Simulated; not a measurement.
**Molecular dynamics of SiNH$_{6}$BrO (part 4 of 5)**

The same run, continued: SiNH$_{6}$BrO; RKS BHLYP-D4/def2-SVP. It belongs to a series of runs on one base structure; here: dynamics from the highest image of the converged band.

Geometry of the input (Å):
```
Si -0.2411  -0.1465  -0.8042
Br 2.2062  -0.4385  -0.4740
H  -1.4977  0.6673  -0.8548
H  0.0837  -0.1291  -2.2483
O  -0.7303  -1.5911  -0.1745
H  0.6543  0.3213  1.5442
N  0.0196  0.8503  0.9544
H  -0.0551  -2.2670  -0.1766
H  -0.8774  0.9684  1.4152
H  0.4379  1.7648  0.8185
```

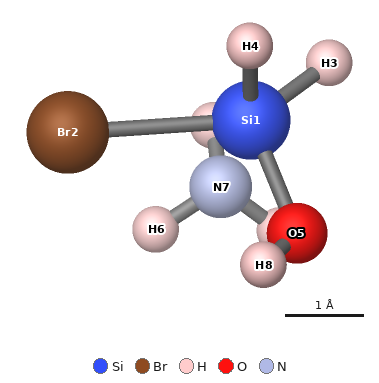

**Figure 1.** The geometry at step 112 of the log (ball-and-stick view, seen at an oblique angle; atoms are numbered from 1 in the order of the input).

Trajectory as extended XYZ, continued
```
10
Properties=species:S:1:pos:R:3:forces:R:3 step=79 time_fs=39.5 energy=-81544.87814 temperature=83.3
Si   -0.2012   -0.1760   -0.8205    0.2824   0.1110  -0.7727
Br    2.2108   -0.4313   -0.4805   -0.3664   0.1537  -0.1407
H    -1.2919    0.8437   -0.9466    0.0607  -0.0949  -0.0007
H    -0.0009   -0.4229   -2.2935    0.1324   0.0747   0.3334
O    -0.7998   -1.5634   -0.1576    0.2849  -0.2137   0.3414
H     0.7657    0.4600    1.5426    0.1048   0.0098   0.1490
N     0.0012    0.8465    1.0060    0.4719   0.8533  -0.2902
H    -0.1609   -2.2828   -0.2091   -0.3923   0.2336   0.0391
H    -0.8603    0.7271    1.5106   -0.3944   0.0153   0.2317
H     0.1725    1.8653    0.8813   -0.1840  -1.1426   0.1098
10
Properties=species:S:1:pos:R:3:forces:R:3 step=82 time_fs=41.0 energy=-81544.89825 temperature=102.3
Si   -0.1958   -0.1778   -0.8213    0.2187   0.1355  -0.7240
Br    2.2100   -0.4306   -0.4810   -0.3552   0.1617  -0.1456
H    -1.2782    0.8535   -0.9334    0.0697  -0.1186  -0.1051
H    -0.0026   -0.4404   -2.2917    0.1234   0.1050   0.3117
O    -0.8022   -1.5593   -0.1558    0.0501  -0.0047   0.3883
H     0.7767    0.4541    1.5368   -0.2052   0.1793   0.0308
N    -0.0004    0.8452    1.0073   -0.1217  -0.5417   0.3909
H    -0.1758   -2.2813   -0.2032   -0.1720  -0.0188   0.0138
H    -0.8772    0.7215    1.5205    0.3534   0.0783  -0.1604
H     0.1582    1.8360    0.8726    0.0390   0.0238  -0.0005
10
Properties=species:S:1:pos:R:3:forces:R:3 step=85 time_fs=42.5 energy=-81544.87626 temperature=81.8
Si   -0.1903   -0.1796   -0.8228    0.1736   0.1206  -0.5617
Br    2.2090   -0.4299   -0.4815   -0.3375   0.1713  -0.1466
H    -1.2630    0.8609   -0.9224    0.0512  -0.1099  -0.1996
H    -0.0017   -0.4557   -2.2834    0.1236   0.1106   0.1790
O    -0.8045   -1.5552   -0.1535   -0.2541   0.3140   0.4264
H     0.7835    0.4518    1.5318   -0.3497   0.2569   0.0082
N    -0.0022    0.8430    1.0091   -0.5218  -1.8998   0.8296
H    -0.1942   -2.2804   -0.1970    0.1199  -0.3597  -0.0158
H    -0.8870    0.7176    1.5272    0.7348   0.0933  -0.3546
H     0.1448    1.8076    0.8638    0.2600   1.3027  -0.1649
10
Properties=species:S:1:pos:R:3:forces:R:3 step=88 time_fs=44.0 energy=-81544.89124 temperature=95.9
Si   -0.1846   -0.1812   -0.8247    0.1555   0.0689  -0.3297
Br    2.2080   -0.4292   -0.4821   -0.3134   0.1827  -0.1438
H    -1.2467    0.8659   -0.9156    0.0127  -0.0728  -0.2735
H     0.0019   -0.4686   -2.2713    0.1301   0.0931  -0.0286
O    -0.8071   -1.5507   -0.1505   -0.2888   0.3087   0.4384
H     0.7833    0.4549    1.5272   -0.1992   0.1866   0.1513
N    -0.0047    0.8381    1.0122   -0.3319  -1.5487   0.5170
H    -0.2105   -2.2867   -0.1911    0.1363  -0.3595  -0.0297
H    -0.8822    0.7155    1.5269    0.4551   0.0279  -0.1805
H     0.1366    1.8046    0.8518    0.2437   1.1130  -0.1210
10
Properties=species:S:1:pos:R:3:forces:R:3 step=90 time_fs=45.0 energy=-81544.91038 temperature=114.0
Si   -0.1807   -0.1823   -0.8261    0.1575   0.0194  -0.1704
Br    2.2073   -0.4286   -0.4825   -0.2940   0.1909  -0.1397
H    -1.2357    0.8683   -0.9143   -0.0167  -0.0388  -0.3073
H     0.0059   -0.4761   -2.2634    0.1339   0.0727  -0.1743
O    -0.8091   -1.5475   -0.1483   -0.1438   0.0838   0.4322
H     0.7805    0.4593    1.5258    0.0075   0.0891   0.2968
N    -0.0067    0.8334    1.0147    0.0840  -0.4654  -0.0513
H    -0.2197   -2.2951   -0.1875   -0.0240  -0.1297  -0.0305
H    -0.8731    0.7146    1.5243   -0.0211  -0.0433   0.0962
H     0.1341    1.8164    0.8423    0.1167   0.2212   0.0483
10
Properties=species:S:1:pos:R:3:forces:R:3 step=93 time_fs=46.5 energy=-81544.89581 temperature=100.5
Si   -0.1748   -0.1839   -0.8283    0.1750  -0.0695   0.0146
Br    2.2061   -0.4278   -0.4831   -0.2613   0.2027  -0.1307
H    -1.2195    0.8713   -0.9179   -0.0521   0.0123  -0.3306
H     0.0142   -0.4861   -2.2548    0.1297   0.0403  -0.3372
O    -0.8122   -1.5426   -0.1444    0.0873  -0.2821   0.4116
H     0.7771    0.4672    1.5293    0.2372  -0.0222   0.4375
N    -0.0094    0.8261    1.0182    0.7012   0.9770  -0.8040
H    -0.2346   -2.3093   -0.1827   -0.2752   0.2575  -0.0327
H    -0.8613    0.7122    1.5230   -0.6766  -0.1217   0.4668
H     0.1320    1.8353    0.8295   -0.0651  -0.9943   0.3048
10
Properties=species:S:1:pos:R:3:forces:R:3 step=96 time_fs=48.0 energy=-81544.90313 temperature=107.7
Si   -0.1688   -0.1856   -0.8305    0.1996  -0.1702   0.0763
Br    2.2049   -0.4269   -0.4837   -0.2258   0.2124  -0.1194
H    -1.2044    0.8746   -0.9285   -0.0618   0.0474  -0.3186
H     0.0253   -0.4952   -2.2534    0.1039   0.0189  -0.3686
O    -0.8152   -1.5380   -0.1399    0.0884  -0.3129   0.3855
H     0.7782    0.4748    1.5418    0.1429  -0.0062   0.3468
N    -0.0112    0.8201    1.0207    0.7430   1.1975  -0.7184
H    -0.2550   -2.3185   -0.1786   -0.2837   0.3288  -0.0482
H    -0.8628    0.7074    1.5310   -0.5847  -0.0928   0.3873
H     0.1288    1.8344    0.8229   -0.1217  -1.2230   0.3773
10
Properties=species:S:1:pos:R:3:forces:R:3 step=99 time_fs=49.5 energy=-81544.94508 temperature=147.6
Si   -0.1626   -0.1874   -0.8326    0.2230  -0.2756  -0.0033
Br    2.2036   -0.4260   -0.4844   -0.1905   0.2202  -0.1069
H    -1.1906    0.8789   -0.9460   -0.0365   0.0550  -0.2711
H     0.0386   -0.5039   -2.2596    0.0542   0.0144  -0.2543
O    -0.8181   -1.5338   -0.1349   -0.1504   0.0576   0.3573
H     0.7819    0.4825    1.5615   -0.1792   0.0800   0.0818
N    -0.0118    0.8158    1.0221    0.2261   0.1732   0.1424
H    -0.2811   -2.3212   -0.1755   -0.0381   0.0167  -0.0794
H    -0.8759    0.7008    1.5466    0.1300   0.0134  -0.0795
H     0.1231    1.8090    0.8241   -0.0385  -0.3549   0.2130
10
Properties=species:S:1:pos:R:3:forces:R:3 step=101 time_fs=50.5 energy=-81544.94787 temperature=150.4
Si   -0.1584   -0.1887   -0.8341    0.2363  -0.3416  -0.1161
Br    2.2027   -0.4253   -0.4849   -0.1683   0.2250  -0.0980
H    -1.1818    0.8824   -0.9609   -0.0017   0.0442  -0.2217
H     0.0482   -0.5094   -2.2670    0.0124   0.0174  -0.1233
O    -0.8201   -1.5310   -0.1313   -0.3228   0.3584   0.3366
H     0.7828    0.4884    1.5760   -0.3531   0.1092  -0.0853
N    -0.0120    0.8132    1.0230   -0.1529  -0.8336   0.7600
H    -0.2993   -2.3224   -0.1744    0.1427  -0.2392  -0.1036
H    -0.8841    0.6963    1.5568    0.5452   0.0739  -0.3657
H     0.1188    1.7865    0.8277    0.0621   0.5864   0.0171
10
Properties=species:S:1:pos:R:3:forces:R:3 step=104 time_fs=52.0 energy=-81544.93979 temperature=143.3
Si   -0.1519   -0.1909   -0.8363    0.2524  -0.4233  -0.3186
Br    2.2013   -0.4243   -0.4856   -0.1368   0.2318  -0.0842
H    -1.1686    0.8884   -0.9871    0.0660   0.0121  -0.1276
H     0.0626   -0.5175   -2.2798   -0.0513   0.0200   0.0900
O    -0.8236   -1.5264   -0.1256   -0.3757   0.5060   0.2941
H     0.7777    0.4991    1.5960   -0.3632   0.0519  -0.1832
N    -0.0125    0.8081    1.0255   -0.4091  -1.6257   1.1351
H    -0.3239   -2.3286   -0.1746    0.2065  -0.3205  -0.1273
H    -0.8863    0.6910    1.5652    0.6674   0.0945  -0.5006
H     0.1136    1.7655    0.8329    0.1437   1.4532  -0.1778
10
Properties=species:S:1:pos:R:3:forces:R:3 step=107 time_fs=53.5 energy=-81544.97392 temperature=175.5
Si   -0.1453   -0.1934   -0.8388    0.2629  -0.4782  -0.4899
Br    2.1999   -0.4232   -0.4864   -0.1048   0.2377  -0.0704
H    -1.1539    0.8946   -1.0161    0.1322  -0.0225  -0.0208
H     0.0760   -0.5252   -2.2908   -0.1028   0.0072   0.2531
O    -0.8275   -1.5212   -0.1194   -0.1685   0.2004   0.2299
H     0.7653    0.5108    1.6124   -0.0655  -0.1034  -0.0667
N    -0.0136    0.8007    1.0297   -0.1208  -0.6166   0.5644
H    -0.3445   -2.3410   -0.1776    0.0057   0.0422  -0.1230
H    -0.8753    0.6876    1.5635    0.1289   0.0244  -0.2306
H     0.1111    1.7729    0.8348    0.0328   0.7088  -0.0462
10
Properties=species:S:1:pos:R:3:forces:R:3 step=110 time_fs=55.0 energy=-81544.97257 temperature=174.5
Si   -0.1384   -0.1963   -0.8416    0.2647  -0.5100  -0.5695
Br    2.1984   -0.4220   -0.4872   -0.0697   0.2417  -0.0577
H    -1.1365    0.9003   -1.0454    0.1763  -0.0399   0.0850
H     0.0872   -0.5328   -2.2964   -0.1331  -0.0304   0.3181
O    -0.8316   -1.5157   -0.1129    0.0321  -0.1227   0.1578
H     0.7516    0.5203    1.6275    0.2885  -0.2505   0.1112
N    -0.0149    0.7924    1.0346    0.4196   0.9998  -0.3525
H    -0.3649   -2.3525   -0.1831   -0.1853   0.4136  -0.1059
H    -0.8620    0.6847    1.5571   -0.6647  -0.0779   0.2062
H     0.1093    1.7947    0.8359   -0.1284  -0.6238   0.2073
10
Properties=species:S:1:pos:R:3:forces:R:3 step=112 time_fs=56.0 energy=-81544.95955 temperature=162.4
Si   -0.1337   -0.1984   -0.8438    0.2602  -0.5232  -0.5552
Br    2.1975   -0.4212   -0.4877   -0.0433   0.2427  -0.0508
H    -1.1228    0.9037   -1.0641    0.1868  -0.0345   0.1483
H     0.0931   -0.5381   -2.2965   -0.1404  -0.0702   0.2991
O    -0.8343   -1.5120   -0.1085    0.0534  -0.1271   0.1197
H     0.7454    0.5238    1.6387    0.3741  -0.2878   0.1395
N    -0.0154    0.7876    1.0377    0.5941   1.6051  -0.6344
H    -0.3805   -2.3557   -0.1881   -0.1945   0.4470  -0.1041
H    -0.8598    0.6819    1.5547   -0.9129  -0.1152   0.3396
H     0.1068    1.8036    0.8388   -0.1774  -1.1369   0.2985
10
Properties=species:S:1:pos:R:3:forces:R:3 step=115 time_fs=57.5 energy=-81544.98344 temperature=185.1
Si   -0.1265   -0.2019   -0.8473    0.2466  -0.5372  -0.4343
Br    2.1960   -0.4199   -0.4885    0.0014   0.2421  -0.0435
H    -1.0989    0.9083   -1.0894    0.1730   0.0018   0.2233
H     0.0994   -0.5475   -2.2914   -0.1347  -0.1477   0.1857
O    -0.8384   -1.5067   -0.1017   -0.0791   0.2222   0.0948
H     0.7424    0.5240    1.6575    0.1823  -0.2379  -0.0273
N    -0.0155    0.7824    1.0417    0.2863   1.4203  -0.2209
H    -0.4070   -2.3532   -0.1975   -0.0360   0.1361  -0.1328
H    -0.8721    0.6758    1.5566   -0.5069  -0.0924   0.1044
H     0.0999    1.7969    0.8484   -0.1329  -1.0074   0.2506
10
Properties=species:S:1:pos:R:3:forces:R:3 step=118 time_fs=59.0 energy=-81545.00871 temperature=209.2
Si   -0.1191   -0.2059   -0.8512    0.2307  -0.5457  -0.2324
Br    2.1945   -0.4186   -0.4893    0.0490   0.2405  -0.0401
H    -1.0713    0.9129   -1.1099    0.1332   0.0637   0.2665
H     0.1029   -0.5602   -2.2825   -0.1166  -0.2343   0.0056
O    -0.8426   -1.5011   -0.0947   -0.2302   0.6564   0.0977
H     0.7430    0.5192    1.6756   -0.1662  -0.1364  -0.2895
N    -0.0151    0.7792    1.0453   -0.3763   0.1723   0.6861
H    -0.4342   -2.3480   -0.2098    0.1426  -0.2703  -0.1817
H    -0.8947    0.6677    1.5604    0.3115  -0.0323  -0.3306
H     0.0903    1.7701    0.8630    0.0223   0.0862   0.0184
10
Properties=species:S:1:pos:R:3:forces:R:3 step=121 time_fs=60.5 energy=-81545.00023 temperature=201.7
Si   -0.1115   -0.2103   -0.8553    0.2190  -0.5456  -0.0265
Br    2.1930   -0.4172   -0.4901    0.0946   0.2394  -0.0403
H    -1.0409    0.9189   -1.1247    0.0867   0.1292   0.2736
H     0.1039   -0.5778   -2.2734   -0.0994  -0.3087  -0.1742
O    -0.8471   -1.4946   -0.0877   -0.1805   0.6617   0.0704
H     0.7404    0.5114    1.6877   -0.3303  -0.0824  -0.3926
N    -0.0154    0.7764    1.0499   -0.8238  -1.0756   1.1963
H    -0.4588   -2.3478   -0.2260    0.1120  -0.2641  -0.1835
H    -0.9112    0.6589    1.5575    0.7422  -0.0159  -0.5120
H     0.0813    1.7454    0.8781    0.1795   1.2620  -0.2111
10
Properties=species:S:1:pos:R:3:forces:R:3 step=123 time_fs=61.5 energy=-81545.01722 temperature=218.1
Si   -0.1064   -0.2134   -0.8580    0.2132  -0.5400   0.0716
Br    2.1921   -0.4162   -0.4907    0.1219   0.2389  -0.0427
H    -1.0196    0.9243   -1.1313    0.0627   0.1611   0.2585
H     0.1033   -0.5932   -2.2692   -0.0955  -0.3388  -0.2538
O    -0.8502   -1.4898   -0.0829   -0.0421   0.3993   0.0161
H     0.7349    0.5051    1.6912   -0.2570  -0.0968  -0.3081
N    -0.0162    0.7737    1.0540   -0.8333  -1.1028   1.0282
H    -0.4737   -2.3509   -0.2389   -0.0195  -0.0035  -0.1383
H    -0.9139    0.6528    1.5498    0.6396  -0.0465  -0.4101
H     0.0771    1.7422    0.8859    0.2100   1.3290  -0.2214
10
Properties=species:S:1:pos:R:3:forces:R:3 step=126 time_fs=63.0 energy=-81545.06729 temperature=265.8
Si   -0.0985   -0.2185   -0.8621    0.2001  -0.5241   0.1198
Br    2.1907   -0.4147   -0.4915    0.1572   0.2379  -0.0503
H    -0.9864    0.9354   -1.1367    0.0489   0.1734   0.2103
H     0.1007   -0.6224   -2.2675   -0.1071  -0.3388  -0.2677
O    -0.8549   -1.4821   -0.0758    0.1548  -0.0201  -0.0814
H     0.7228    0.4938    1.6916    0.0530  -0.1734  -0.0119
N    -0.0184    0.7684    1.0613   -0.4049   0.1400   0.1337
H    -0.4969   -2.3547   -0.2606   -0.2095   0.4026  -0.0443
H    -0.9080    0.6426    1.5316   -0.0291  -0.1420   0.0058
H     0.0745    1.7588    0.8942    0.1366   0.2444  -0.0139
10
Properties=species:S:1:pos:R:3:forces:R:3 step=129 time_fs=64.5 energy=-81545.07966 temperature=278.3
Si   -0.0905   -0.2240   -0.8661    0.1705  -0.4991   0.0527
Br    2.1893   -0.4131   -0.4924    0.1876   0.2351  -0.0632
H    -0.9521    0.9502   -1.1375    0.0648   0.1351   0.1386
H     0.0958   -0.6587   -2.2714   -0.1361  -0.2789  -0.1501
O    -0.8594   -1.4745   -0.0687    0.1973  -0.0689  -0.1174
H     0.7117    0.4788    1.6917    0.3076  -0.2248   0.2426
N    -0.0213    0.7633    1.0688    0.1724   1.4219  -0.7284
H    -0.5244   -2.3505   -0.2834   -0.2431   0.4306  -0.0079
H    -0.9028    0.6294    1.5136   -0.7560  -0.2247   0.4180
H     0.0748    1.7807    0.9022    0.0350  -0.9264   0.2151
10
Properties=species:S:1:pos:R:3:forces:R:3 step=132 time_fs=66.0 energy=-81545.10936 temperature=307.0
Si   -0.0823   -0.2299   -0.8700    0.1184  -0.4637  -0.0752
Br    2.1880   -0.4114   -0.4933    0.2184   0.2289  -0.0818
H    -0.9165    0.9678   -1.1355    0.1007   0.0560   0.0519
H     0.0879   -0.7010   -2.2783   -0.1675  -0.1720   0.0452
O    -0.8637   -1.4669   -0.0619    0.1042   0.2829  -0.0502
H     0.7067    0.4591    1.6965    0.2048  -0.1484   0.2065
N    -0.0239    0.7603    1.0753    0.2375   1.5121  -0.7138
H    -0.5568   -2.3376   -0.3065   -0.1399   0.0525  -0.0740
H    -0.9124    0.6115    1.5039   -0.6709  -0.1726   0.4069
H     0.0760    1.7841    0.9145   -0.0056  -1.1755   0.2846
10
Properties=species:S:1:pos:R:3:forces:R:3 step=134 time_fs=67.0 energy=-81545.14565 temperature=341.7
Si   -0.0769   -0.2340   -0.8727    0.0739  -0.4350  -0.1603
Br    2.1872   -0.4103   -0.4939    0.2407   0.2228  -0.0965
H    -0.8915    0.9803   -1.1333    0.1269  -0.0073  -0.0101
H     0.0807   -0.7313   -2.2827   -0.1809  -0.0881   0.1776
O    -0.8664   -1.4617   -0.0573    0.0428   0.5417   0.0195
H     0.7059    0.4442    1.7022   -0.0306  -0.0331   0.0417
N    -0.0254    0.7596    1.0790   -0.0668   0.8109  -0.2394
H    -0.5803   -2.3279   -0.3227   -0.0749  -0.2268  -0.1398
H    -0.9271    0.5975    1.5023   -0.1472  -0.0502   0.1779
H     0.0768    1.7727    0.9261    0.0160  -0.7349   0.2295
10
Properties=species:S:1:pos:R:3:forces:R:3 step=137 time_fs=68.5 energy=-81545.16591 temperature=361.3
Si   -0.0686   -0.2404   -0.8767    0.0021  -0.3888  -0.2509
Br    2.1859   -0.4085   -0.4948    0.2774   0.2111  -0.1197
H    -0.8518    0.9987   -1.1305    0.1568  -0.0970  -0.1029
H     0.0667   -0.7782   -2.2857   -0.1807   0.0339   0.3257
O    -0.8705   -1.4532   -0.0505    0.0588   0.5796   0.0463
H     0.7035    0.4215    1.7110   -0.3589   0.1347  -0.2035
N    -0.0280    0.7594    1.0843   -0.6241  -0.8809   0.5664
H    -0.6169   -2.3175   -0.3495   -0.0950  -0.2972  -0.1485
H    -0.9499    0.5760    1.5024    0.6565   0.1637  -0.1706
H     0.0784    1.7450    0.9471    0.1071   0.5407   0.0577
10
Properties=species:S:1:pos:R:3:forces:R:3 step=140 time_fs=70.0 energy=-81545.16841 temperature=364.4
Si   -0.0603   -0.2472   -0.8810   -0.0647  -0.3450  -0.2708
Br    2.1848   -0.4067   -0.4957    0.3174   0.1968  -0.1415
H    -0.8087    1.0151   -1.1299    0.1640  -0.1587  -0.1877
H     0.0488   -0.8245   -2.2819   -0.1529   0.1281   0.3743
O    -0.8745   -1.4440   -0.0436    0.1691   0.1642  -0.0735
H     0.6938    0.4014    1.7158   -0.3901   0.1746  -0.2282
N    -0.0314    0.7578    1.0905   -0.8273  -1.8879   0.8093
H    -0.6557   -2.3128   -0.3793   -0.2215   0.0870   0.0074
H    -0.9596    0.5579    1.4992    0.8469   0.2773  -0.2525
H     0.0823    1.7284    0.9696    0.1590   1.3636  -0.0367
10
Properties=species:S:1:pos:R:3:forces:R:3 step=142 time_fs=71.0 energy=-81545.19717 temperature=391.7
Si   -0.0548   -0.2518   -0.8840   -0.1029  -0.3189  -0.2357
Br    2.1841   -0.4055   -0.4964    0.3460   0.1855  -0.1543
H    -0.7780    1.0243   -1.1316    0.1531  -0.1764  -0.2358
H     0.0350   -0.8539   -2.2749   -0.1210   0.1663   0.3439
O    -0.8771   -1.4377   -0.0390    0.2204  -0.1354  -0.1735
H     0.6827    0.3901    1.7163   -0.2117   0.1066  -0.0902
N    -0.0344    0.7552    1.0953   -0.6207  -1.4726   0.5160
H    -0.6841   -2.3092   -0.3992   -0.2876   0.3678   0.1383
H    -0.9562    0.5489    1.4942    0.5284   0.2576  -0.1228
H     0.0867    1.7324    0.9842    0.0960   1.0196   0.0140
10
Properties=species:S:1:pos:R:3:forces:R:3 step=145 time_fs=72.5 energy=-81545.22967 temperature=422.8
Si   -0.0467   -0.2590   -0.8886   -0.1497  -0.2823  -0.1098
Br    2.1831   -0.4036   -0.4974    0.3928   0.1646  -0.1701
H    -0.7293    1.0348   -1.1385    0.1150  -0.1649  -0.2894
H     0.0122   -0.8950   -2.2586   -0.0602   0.1804   0.2131
O    -0.8806   -1.4284   -0.0324    0.2064  -0.2799  -0.2170
H     0.6632    0.3747    1.7162    0.1907  -0.0668   0.2196
N    -0.0395    0.7498    1.1031    0.0910   0.1313  -0.2705
H    -0.7317   -2.2969   -0.4265   -0.2977   0.4889   0.2311
H    -0.9437    0.5398    1.4852   -0.3894   0.1154   0.2408
H     0.0946    1.7537    1.0068   -0.0988  -0.2868   0.1522
```

Cost: the BHLYP-D4/def2-SVP dynamics run behind this (10 atoms in its input) needed 11 min of wall time on 2 threads of Arm Neoverse V1, with a peak memory of 0.25 GiB. Launch command: `dft run input.yaml --threads 2 --pin off --max-ram 3072MiB --backend cpu --events-out ev --progress --plain --runs-dir out`. The host was shared, and the program was a development build.
